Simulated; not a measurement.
**Si7: relaxing the atoms and harmonic vibrations**

Aim: for Si7, 7 runs in a chain (relaxing the atoms and harmonic vibrations).

Computed with an electronic-structure code (DFT PBE0, Gaussian basis cc-pV(T+d)Z, and further levels as typed in the inputs, unless a step's input says otherwise).

### Step 1. Starting point

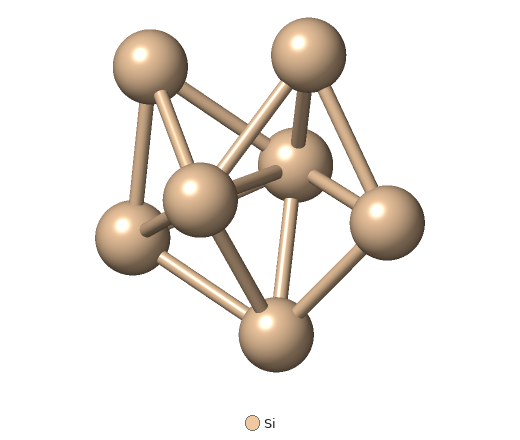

The starting structure, seen from a chosen angle (silicon light orange).

Structure file:

```xyz
7

Si    2.1707   -0.0140    0.0010
Si    0.6673    1.9926    0.0001
Si   -1.7151    1.1935    0.0305
Si   -1.6971   -1.2649   -0.0051
Si    0.6703   -2.0241   -0.0073
Si   -0.0436    0.0166    1.2637
Si    0.0082   -0.0458   -1.2105
```

### Step 2. Relaxing the atoms: Si7

File input.yaml:

```yaml
relax:
  f_tol: 0.001
  max_steps: 200
crystal:
  periodic: [false, false, false]
  atoms:
    - { symbol: Si, position_ang: [2.170716, -0.013978, 0.000985] }
    - { symbol: Si, position_ang: [0.667342, 1.992572, 6.2e-05] }
    - { symbol: Si, position_ang: [-1.715143, 1.193463, 0.03053] }
    - { symbol: Si, position_ang: [-1.697101, -1.264868, -0.005146] }
    - { symbol: Si, position_ang: [0.670275, -2.024081, -0.007282] }
    - { symbol: Si, position_ang: [-0.043597, 0.016637, 1.263716] }
    - { symbol: Si, position_ang: [0.008234, -0.045796, -1.210479] }
basis:
  gaussian: { orbitals: "cc-pV(T+d)Z.json" }
hamiltonian:
  xc: pbe0
```

Command:

```sh
dft run input.yaml --threads 4 --pin off --max-ram 12288MiB --backend cpu --events-out ev --progress --plain --runs-dir out
```

The program printed, cut to the lines that bear on the results:

```text
Warning: RAYON_NUM_THREADS=4 ignored (pool sized by the plan → 4); use --threads N
[...]
Functional definition: PBE0
[...]
2219 factors; their error is unknown
[...]
mean field -55122.13326453 eV, -2025.7010343477 hartree, gradient 6.9e-5 eV, S^2 0.000000; 0 other end points of the search recorded, 0 dependent functions left out
[...]
reference -55122.13328832 eV, -2025.7010352218 hartree; 49, 49 occupied and 224, 224 virtual orbitals, 2219 factors
relax step   1: F+E_penalty+E_count = -55122.13326453 eV  Δ(F+E_penalty+E_count) = +0.000e0 eV  max|allowed force component| = 7.723e-1 eV/Å  Δτ_max = 0.0000 Å  (33 SCF iters, accepted)
[...]
relax step   4: F+E_penalty+E_count = -55122.20361504 eV  Δ(F+E_penalty+E_count) = -3.054e-5 eV  max|allowed force component| = 1.833e-3 eV/Å  Δτ_max = 0.0015 Å  (26 SCF iters, accepted)
[...]
relax step   5: F+E_penalty+E_count = -55122.20361539 eV  Δ(F+E_penalty+E_count) = -3.464e-7 eV  max|allowed force component| = 1.273e-4 eV/Å  Δτ_max = 0.0001 Å  (24 SCF iters, accepted)
2219 factors; their error is unknown
mean field -55122.20361539 eV, -2025.7036196939 hartree, gradient 8.4e-6 eV, S^2 0.000000; 1 other end points of the search recorded, 0 dependent functions left out
[...]
reference -55122.20363919 eV, -2025.7036205687 hartree; 49, 49 occupied and 224, 224 virtual orbitals, 2219 factors
Total energy: -55122.20363919 eV, -2025.7036205687 hartree
Atom 0 at     2.116988    -0.011415     0.013489 Å, force     0.000078    -0.000047     0.000014 eV/Å
Atom 1 at     0.651201     1.987172     0.008140 Å, force    -0.000007     0.000127     0.000016 eV/Å
Atom 2 at    -1.702532     1.210735     0.005828 Å, force    -0.000054    -0.000045     0.000013 eV/Å
Atom 3 at    -1.691441    -1.267745     0.009753 Å, force     0.000014     0.000055     0.000016 eV/Å
Atom 4 at     0.669157    -2.023068     0.014477 Å, force    -0.000016    -0.000049     0.000011 eV/Å
Atom 5 at     0.006790    -0.018884     1.268045 Å, force    -0.000009    -0.000018    -0.000031 eV/Å
Atom 6 at     0.010561    -0.022845    -1.247346 Å, force    -0.000006    -0.000024    -0.000039 eV/Å
Dipole moment:    -0.000000    -0.000003    -0.000003 e Å
```

It took 51 s on 4 threads of Intel Xeon Platinum 8488C (Sapphire Rapids), shared host; peak memory 1.5 GiB.

Step by step:

| step | energy from step 1 (eV) | largest force component (eV/Å) |
| --- | --- | --- |
| 1 | 0.0000 | 0.7723 |
| 2 | -0.0635 | 0.2243 |
| 3 | -0.0703 | 0.0179 |
| 4 | -0.0704 | 0.0018 |
| 5 | -0.0704 | 0.0001 |

Step 1 is the start.

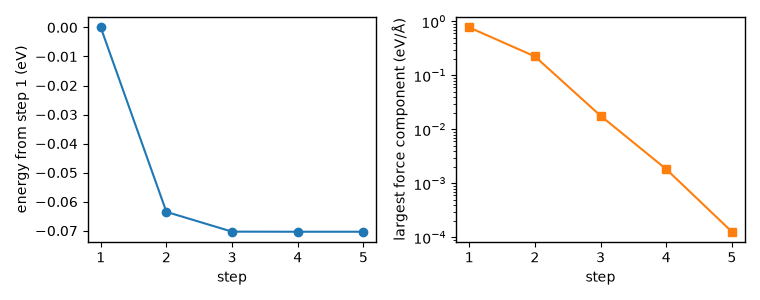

Energy and largest force along the relaxation.

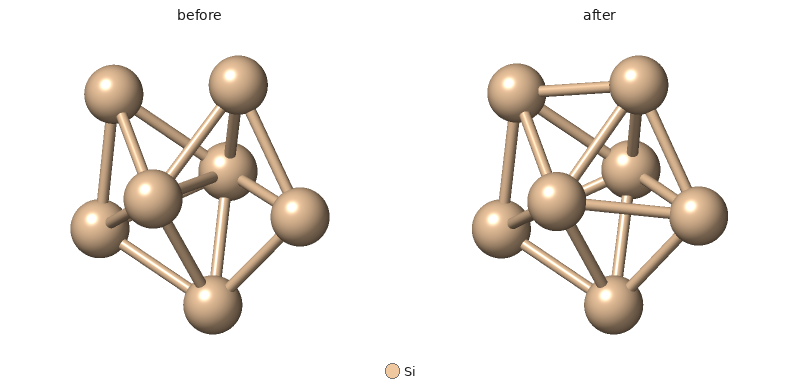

Before and after, at one scale.

Before: Bond lengths (14 of 16 bonds, heavy atoms first): Si1–Si2 2.507 Å, Si2–Si3 2.513 Å, Si3–Si4 2.459 Å, Si1–Si5 2.508 Å, Si4–Si5 2.486 Å, Si1–Si6 2.549 Å, Si2–Si6 2.451 Å, Si3–Si6 2.387 Å, Si4–Si6 2.447 Å, Si5–Si6 2.508 Å, Si1–Si7 2.479 Å, Si2–Si7 2.461 Å, Si3–Si7 2.459 Å, Si4–Si7 2.418 Å. Angles (14 of 60 angles, heavy atoms first): Si1–Si2–Si3 108.3°, Si1–Si2–Si6 61.9°, Si1–Si2–Si7 59.9°, Si3–Si2–Si6 57.5°, Si3–Si2–Si7 59.2°, Si6–Si2–Si7 60.5°, Si2–Si1–Si5 106.4°, Si2–Si1–Si6 58.0°, Si2–Si1–Si7 59.1°, Si5–Si1–Si6 59.4°, Si5–Si1–Si7 57.7°, Si6–Si1–Si7 59.0°, Si2–Si3–Si4 108.1°, Si2–Si3–Si6 60.0°.

After: Bond lengths (14 of 16 bonds, heavy atoms first): Si1–Si2 2.478 Å, Si2–Si3 2.478 Å, Si3–Si4 2.479 Å, Si1–Si5 2.479 Å, Si4–Si5 2.478 Å, Si1–Si6 2.455 Å, Si2–Si6 2.455 Å, Si3–Si6 2.455 Å, Si4–Si6 2.455 Å, Si5–Si6 2.455 Å, Si1–Si7 2.455 Å, Si2–Si7 2.455 Å, Si3–Si7 2.455 Å, Si4–Si7 2.455 Å. Angles (14 of 60 angles, heavy atoms first): Si1–Si2–Si3 108.0°, Si1–Si2–Si6 59.7°, Si1–Si2–Si7 59.7°, Si3–Si2–Si6 59.7°, Si3–Si2–Si7 59.7°, Si6–Si2–Si7 61.6°, Si2–Si1–Si5 108.0°, Si2–Si1–Si6 59.7°, Si2–Si1–Si7 59.7°, Si5–Si1–Si6 59.7°, Si5–Si1–Si7 59.7°, Si6–Si1–Si7 61.6°, Si2–Si3–Si4 108.0°, Si2–Si3–Si6 59.7°.

### Step 3. Harmonic vibrations

It takes the final geometry of step 2.

File input.yaml:

```yaml
crystal:
  periodic: [false, false, false]
  atoms:
    - { symbol: Si, position_ang: [2.11698823, -0.01141471, 0.01348867] }
    - { symbol: Si, position_ang: [0.65120125, 1.98717179, 0.00814035] }
    - { symbol: Si, position_ang: [-1.70253159, 1.2107346, 0.00582839] }
    - { symbol: Si, position_ang: [-1.69144098, -1.26774532, 0.00975329] }
    - { symbol: Si, position_ang: [0.66915745, -2.02306794, 0.01447681] }
    - { symbol: Si, position_ang: [0.00679033, -0.01888435, 1.26804487] }
    - { symbol: Si, position_ang: [0.01056131, -0.02284506, -1.24734639] }
basis:
  gaussian: { orbitals: "cc-pV(T+d)Z.json" }
hamiltonian:
  xc: pbe0
phonons: {}
```

Command:

```sh
dft run input.yaml --threads 4 --pin off --max-ram 12288MiB --backend cpu --events-out ev --progress --plain --runs-dir out
```

The program printed, cut to the lines that bear on the results:

```text
Warning: RAYON_NUM_THREADS=4 ignored (pool sized by the plan → 4); use --threads N
[...]
[... 1 set-up line as earlier in the session ...]
[...]
2219 factors; their error is unknown
[...]
mean field -55122.20361524 eV, -2025.7036196884 hartree, gradient 4.5e-5 eV, S^2 0.000000; 0 other end points of the search recorded, 0 dependent functions left out
[...]
reference -55122.20363905 eV, -2025.7036205634 hartree; 49, 49 occupied and 224, 224 virtual orbitals, 2219 factors
[...]
2219 factors; their error is unknown
mean field -55122.20357450 eV, -2025.7036181913 hartree, gradient 2.3e-6 eV, S^2 0.000000; 0 other end points of the search recorded, 0 dependent functions left out
[...]
reference -55122.20359831 eV, -2025.7036190663 hartree; 49, 49 occupied and 224, 224 virtual orbitals, 2219 factors
[...]
2219 factors; their error is unknown
[...]
reference -55122.20363037 eV, -2025.7036202444 hartree; 49, 49 occupied and 224, 224 virtual orbitals, 2219 factors
[...]
2219 factors; their error is unknown
[...]
mean field -55122.20358225 eV, -2025.7036184762 hartree, gradient 2.4e-6 eV, S^2 0.000000; 0 other end points of the search recorded, 0 dependent functions left out
[...]
reference -55122.20360606 eV, -2025.7036193511 hartree; 49, 49 occupied and 224, 224 virtual orbitals, 2219 factors
[...]
2219 factors; their error is unknown
mean field -55122.20358233 eV, -2025.7036184790 hartree, gradient 2.7e-6 eV, S^2 0.000000; 0 other end points of the search recorded, 0 dependent functions left out
[...]
reference -55122.20360614 eV, -2025.7036193541 hartree; 49, 49 occupied and 224, 224 virtual orbitals, 2219 factors
[...]
2219 factors; their error is unknown
mean field -55122.20358932 eV, -2025.7036187360 hartree, gradient 2.5e-6 eV, S^2 0.000000; 0 other end points of the search recorded, 0 dependent functions left out
```

### Step 4. The log goes on: na-vib

Output, continued, cut to the lines that bear on the results:

```text
[...]
reference -55122.20361313 eV, -2025.7036196109 hartree; 49, 49 occupied and 224, 224 virtual orbitals, 2219 factors
[...]
2219 factors; their error is unknown
mean field -55122.20358915 eV, -2025.7036187298 hartree, gradient 3.0e-6 eV, S^2 0.000000; 0 other end points of the search recorded, 0 dependent functions left out
[...]
reference -55122.20361296 eV, -2025.7036196048 hartree; 49, 49 occupied and 224, 224 virtual orbitals, 2219 factors
[...]
2219 factors; their error is unknown
mean field -55122.20360668 eV, -2025.7036193738 hartree, gradient 1.3e-6 eV, S^2 0.000000; 0 other end points of the search recorded, 0 dependent functions left out
[...]
reference -55122.20363049 eV, -2025.7036202488 hartree; 49, 49 occupied and 224, 224 virtual orbitals, 2219 factors
[...]
2219 factors; their error is unknown
[...]
reference -55122.20360338 eV, -2025.7036192528 hartree; 49, 49 occupied and 224, 224 virtual orbitals, 2219 factors
Total energy: -55122.20363905 eV, -2025.7036205634 hartree
Atom 0 at     2.116988    -0.011415     0.013489 Å, force     0.000083    -0.000044     0.000004 eV/Å
Atom 1 at     0.651201     1.987172     0.008140 Å, force    -0.000006     0.000129     0.000015 eV/Å
Atom 2 at    -1.702532     1.210735     0.005828 Å, force    -0.000069    -0.000042     0.000033 eV/Å
Atom 3 at    -1.691441    -1.267745     0.009753 Å, force     0.000012     0.000057     0.000015 eV/Å
Atom 4 at     0.669157    -2.023068     0.014477 Å, force    -0.000022    -0.000051     0.000031 eV/Å
Atom 5 at     0.006790    -0.018884     1.268045 Å, force    -0.000017    -0.000028    -0.000038 eV/Å
Atom 6 at     0.010561    -0.022845    -1.247346 Å, force     0.000019    -0.000021    -0.000061 eV/Å
Dipole moment:     0.000000    -0.000003    -0.000003 e Å
Vibrations: 175.07 175.07 238.44 238.45 238.85 301.12 301.14 354.20 354.23 355.44 355.45 370.55 435.48 435.51 451.16 cm⁻¹, zero-point energy 0.296332 eV
```

Wall time 5.3 min (4 threads of Intel Xeon Platinum 8488C (Sapphire Rapids), shared host); peak memory 1.6 GiB.

Harmonic frequencies from the force constants, with rigid motions projected out (i: imaginary):

```csv
mode,cm⁻¹
1,175
2,175
3,239
4,239
5,239
6,302
7,302
8,355
9,355
10,356
11,356
12,371
13,436
14,436
15,452
```

### Step 5. Relaxing the atoms: unrestricted PBE0, Gaussian basis cc-pV(T+d)Z, charge +1

File input.yaml:

```yaml
relax:
  f_tol: 0.001
  max_steps: 200
crystal:
  periodic: [false, false, false]
  atoms:
    - { symbol: Si, position_ang: [2.170716, -0.013978, 0.000985] }
    - { symbol: Si, position_ang: [0.667342, 1.992572, 6.2e-05] }
    - { symbol: Si, position_ang: [-1.715143, 1.193463, 0.03053] }
    - { symbol: Si, position_ang: [-1.697101, -1.264868, -0.005146] }
    - { symbol: Si, position_ang: [0.670275, -2.024081, -0.007282] }
    - { symbol: Si, position_ang: [-0.043597, 0.016637, 1.263716] }
    - { symbol: Si, position_ang: [0.008234, -0.045796, -1.210479] }
magnetization:
  spin_polarized: true
  initial_magnetization: 1
total_charge: 1
basis:
  gaussian: { orbitals: "cc-pV(T+d)Z.json" }
hamiltonian:
  xc: pbe0
```

Command:

```sh
dft run input.yaml --threads 4 --pin off --max-ram 12288MiB --backend cpu --events-out ev --progress --plain --runs-dir out
```

The program printed, cut to the lines that bear on the results:

```text
Warning: RAYON_NUM_THREADS=4 ignored (pool sized by the plan → 4); use --threads N
[...]
[... 1 set-up line as earlier in the session ...]
[...]
2219 factors; their error is unknown
[...]
mean field -55114.07661736 eV, -2025.4049580250 hartree, gradient 3.1e-7 eV, S^2 0.765249; 8 other end points of the search recorded, 0 dependent functions left out
[...]
reference -55114.07664485 eV, -2025.4049590354 hartree; 49, 48 occupied and 224, 225 virtual orbitals, 2219 factors
relax step   1: F+E_penalty+E_count = -55114.07661736 eV  Δ(F+E_penalty+E_count) = +0.000e0 eV  max|allowed force component| = 8.487e-1 eV/Å  Δτ_max = 0.0000 Å  (286 SCF iters, accepted)
[...]
relax step   4: F+E_penalty+E_count = -55114.11168505 eV  Δ(F+E_penalty+E_count) = +1.339e-1 eV  max|allowed force component| = 1.893e0 eV/Å  Δτ_max = 0.1942 Å  (53 SCF iters, rejected (line search))
[...]
mean field -55114.36924311 eV, -2025.4157118230 hartree, gradient 2.3e-5 eV, S^2 0.766320; 7 other end points of the search recorded, 0 dependent functions left out
[...]
reference -55114.36927078 eV, -2025.4157128401 hartree; 49, 48 occupied and 224, 225 virtual orbitals, 2219 factors
Total energy: -55114.36927078 eV, -2025.4157128401 hartree
Atom 0 at     2.139080    -0.182803     0.013764 Å, force    -0.000171    -0.000292     0.000049 eV/Å
Atom 1 at     0.493122     2.059995     0.007116 Å, force    -0.000091     0.000293     0.000012 eV/Å
Atom 2 at    -1.785238     1.176132     0.005477 Å, force    -0.000050     0.000135    -0.000085 eV/Å
Atom 3 at    -1.559983    -1.172022     0.010129 Å, force     0.000223     0.000063     0.000144 eV/Å
Atom 4 at     0.612526    -2.091160     0.015255 Å, force     0.000248    -0.000305    -0.000194 eV/Å
Atom 5 at     0.078690     0.034355     1.306584 Å, force    -0.000109     0.000114     0.000016 eV/Å
Atom 6 at     0.082529     0.029452    -1.285938 Å, force    -0.000050    -0.000009     0.000057 eV/Å
Dipole moment:    -0.115423    -0.084692    -0.000002 e Å
```

Run time: 6.5 min. Hardware: 4 threads of Intel Xeon Platinum 8488C (Sapphire Rapids), shared host; peak memory 2.7 GiB.

Relaxation path:

```csv
step,energy from step 1 (eV),largest force component (eV/Å)
1,0.0000,0.8487
2,-0.1126,0.3773
3,-0.1689,0.4757
4,-0.0351,1.8927
5,-0.2380,0.4348
6,-0.2561,0.6407
7,-0.2817,0.2525
8,-0.2890,0.1502
9,-0.2878,0.1227
10,-0.2925,0.0170
11,-0.2926,0.0072
12,-0.2926,0.0010
13,-0.2926,0.0015
14,-0.2926,0.0003
```

Step 1 is the start. Steps 4, 9, 13 were tried and not accepted.

Before: Bond lengths (14 of 16 bonds, heavy atoms first): Si1–Si2 2.507 Å, Si2–Si3 2.513 Å, Si3–Si4 2.459 Å, Si1–Si5 2.508 Å, Si4–Si5 2.486 Å, Si1–Si6 2.549 Å, Si2–Si6 2.451 Å, Si3–Si6 2.387 Å, Si4–Si6 2.447 Å, Si5–Si6 2.508 Å, Si1–Si7 2.479 Å, Si2–Si7 2.461 Å, Si3–Si7 2.459 Å, Si4–Si7 2.418 Å. Angles (14 of 60 angles, heavy atoms first): Si1–Si2–Si3 108.3°, Si1–Si2–Si6 61.9°, Si1–Si2–Si7 59.9°, Si3–Si2–Si6 57.5°, Si3–Si2–Si7 59.2°, Si6–Si2–Si7 60.5°, Si2–Si1–Si5 106.4°, Si2–Si1–Si6 58.0°, Si2–Si1–Si7 59.1°, Si5–Si1–Si6 59.4°, Si5–Si1–Si7 57.7°, Si6–Si1–Si7 59.0°, Si2–Si3–Si4 108.1°, Si2–Si3–Si6 60.0°.

After: Bond lengths (14 of 15 bonds, heavy atoms first): Si2–Si3 2.444 Å, Si3–Si4 2.359 Å, Si1–Si5 2.444 Å, Si4–Si5 2.359 Å, Si1–Si6 2.442 Å, Si2–Si6 2.442 Å, Si3–Si6 2.544 Å, Si4–Si6 2.413 Å, Si5–Si6 2.544 Å, Si1–Si7 2.442 Å, Si2–Si7 2.442 Å, Si3–Si7 2.544 Å, Si4–Si7 2.413 Å, Si5–Si7 2.544 Å. Angles (14 of 54 angles, heavy atoms first): Si2–Si3–Si4 105.7°, Si2–Si3–Si6 58.6°, Si2–Si3–Si7 58.6°, Si4–Si3–Si6 58.8°, Si4–Si3–Si7 58.8°, Si6–Si3–Si7 61.3°, Si3–Si2–Si6 62.8°, Si3–Si2–Si7 62.8°, Si6–Si2–Si7 64.1°, Si3–Si4–Si5 118.4°, Si3–Si4–Si6 64.4°, Si3–Si4–Si7 64.4°, Si5–Si4–Si6 64.4°, Si5–Si4–Si7 64.4°.

### Step 6. Harmonic vibrations

It takes the final geometry of step 5.

File input.yaml:

```yaml
crystal:
  periodic: [false, false, false]
  atoms:
    - { symbol: Si, position_ang: [2.13907966, -0.18280273, 0.01376358] }
    - { symbol: Si, position_ang: [0.49312206, 2.05999511, 0.00711551] }
    - { symbol: Si, position_ang: [-1.78523808, 1.17613193, 0.00547712] }
    - { symbol: Si, position_ang: [-1.55998287, -1.1720218, 0.0101294] }
    - { symbol: Si, position_ang: [0.61252595, -2.09116027, 0.01525474] }
    - { symbol: Si, position_ang: [0.07868982, 0.03435476, 1.30658386] }
    - { symbol: Si, position_ang: [0.08252945, 0.02945199, -1.28593821] }
magnetization:
  spin_polarized: true
  initial_magnetization: 1
total_charge: 1
basis:
  gaussian: { orbitals: "cc-pV(T+d)Z.json" }
hamiltonian:
  xc: pbe0
phonons: {}
```

Command:

```sh
dft run input.yaml --threads 4 --pin off --max-ram 12288MiB --backend cpu --events-out ev --progress --plain --runs-dir out
```

The program printed, cut to the lines that bear on the results:

```text
Warning: RAYON_NUM_THREADS=4 ignored (pool sized by the plan → 4); use --threads N
[...]
[... 1 set-up line as earlier in the session ...]
[...]
2219 factors; their error is unknown
[...]
mean field -55114.36923706 eV, -2025.4157116007 hartree, gradient 2.3e-5 eV, S^2 0.766320; 6 other end points of the search recorded, 0 dependent functions left out
[...]
reference -55114.36926489 eV, -2025.4157126234 hartree; 49, 48 occupied and 224, 225 virtual orbitals, 2219 factors
[...]
2219 factors; their error is unknown
mean field -55114.36920037 eV, -2025.4157102526 hartree, gradient 2.1e-6 eV, S^2 0.766345; 0 other end points of the search recorded, 0 dependent functions left out
[...]
reference -55114.36922821 eV, -2025.4157112753 hartree; 49, 48 occupied and 224, 225 virtual orbitals, 2219 factors
[...]
2219 factors; their error is unknown
[...]
2219 factors; their error is unknown
mean field -55114.36923189 eV, -2025.4157114108 hartree, gradient 2.2e-6 eV, S^2 0.766320; 0 other end points of the search recorded, 0 dependent functions left out
[...]
reference -55114.36925972 eV, -2025.4157124335 hartree; 49, 48 occupied and 224, 225 virtual orbitals, 2219 factors
[...]
2219 factors; their error is unknown
mean field -55114.36919789 eV, -2025.4157101612 hartree, gradient 2.8e-6 eV, S^2 0.766302; 0 other end points of the search recorded, 0 dependent functions left out
[...]
reference -55114.36922572 eV, -2025.4157111840 hartree; 49, 48 occupied and 224, 225 virtual orbitals, 2219 factors
[...]
2219 factors; their error is unknown
mean field -55114.36919711 eV, -2025.4157101326 hartree, gradient 2.0e-6 eV, S^2 0.766337; 0 other end points of the search recorded, 0 dependent functions left out
[...]
reference -55114.36922494 eV, -2025.4157111552 hartree; 49, 48 occupied and 224, 225 virtual orbitals, 2219 factors
[...]
2219 factors; their error is unknown
[...]
```

### Step 7. The log goes on: pa-vib

The log, continued, cut to the lines that bear on the results:

```text
mean field -55114.36920080 eV, -2025.4157102681 hartree, gradient 2.6e-6 eV, S^2 0.766307; 0 other end points of the search recorded, 0 dependent functions left out
[...]
reference -55114.36922863 eV, -2025.4157112908 hartree; 49, 48 occupied and 224, 225 virtual orbitals, 2219 factors
[...]
2219 factors; their error is unknown
mean field -55114.36920109 eV, -2025.4157102787 hartree, gradient 2.2e-6 eV, S^2 0.766332; 0 other end points of the search recorded, 0 dependent functions left out
[...]
reference -55114.36922892 eV, -2025.4157113014 hartree; 49, 48 occupied and 224, 225 virtual orbitals, 2219 factors
[...]
2219 factors; their error is unknown
mean field -55114.36922681 eV, -2025.4157112241 hartree, gradient 2.6e-6 eV, S^2 0.766320; 0 other end points of the search recorded, 0 dependent functions left out
[...]
reference -55114.36923260 eV, -2025.4157114367 hartree; 49, 48 occupied and 224, 225 virtual orbitals, 2219 factors
Total energy: -55114.36926489 eV, -2025.4157126234 hartree
Atom 0 at     2.139080    -0.182803     0.013764 Å, force    -0.000175    -0.000292     0.000058 eV/Å
Atom 1 at     0.493122     2.059995     0.007116 Å, force    -0.000160     0.000185     0.000005 eV/Å
Atom 2 at    -1.785238     1.176132     0.005477 Å, force    -0.000047     0.000151    -0.000102 eV/Å
Atom 3 at    -1.559983    -1.172022     0.010129 Å, force     0.000250     0.000033     0.000152 eV/Å
Atom 4 at     0.612526    -2.091160     0.015255 Å, force     0.000187    -0.000335    -0.000186 eV/Å
Atom 5 at     0.078690     0.034355     1.306584 Å, force    -0.000042     0.000166    -0.000007 eV/Å
Atom 6 at     0.082529     0.029452    -1.285938 Å, force    -0.000013     0.000092     0.000080 eV/Å
Dipole moment:    -0.115425    -0.084693    -0.000001 e Å
Vibrations: 132.80 135.45 166.42 243.78 251.79 256.07 271.87 318.32 346.46 358.23 361.35 402.27 422.01 426.74 443.25 cm⁻¹, zero-point energy 0.281246 eV
```

Run time: 8.1 min. Hardware: 4 threads of Intel Xeon Platinum 8488C (Sapphire Rapids), shared host; peak memory 1.9 GiB.

Harmonic frequencies from the force constants, with rigid motions projected out (i: imaginary):

```csv
mode,cm⁻¹
1,133
2,136
3,167
4,244
5,252
6,257
7,272
8,319
9,347
10,359
11,362
12,403
13,423
14,428
15,444
```

(Part 1 of 2 ends here.)
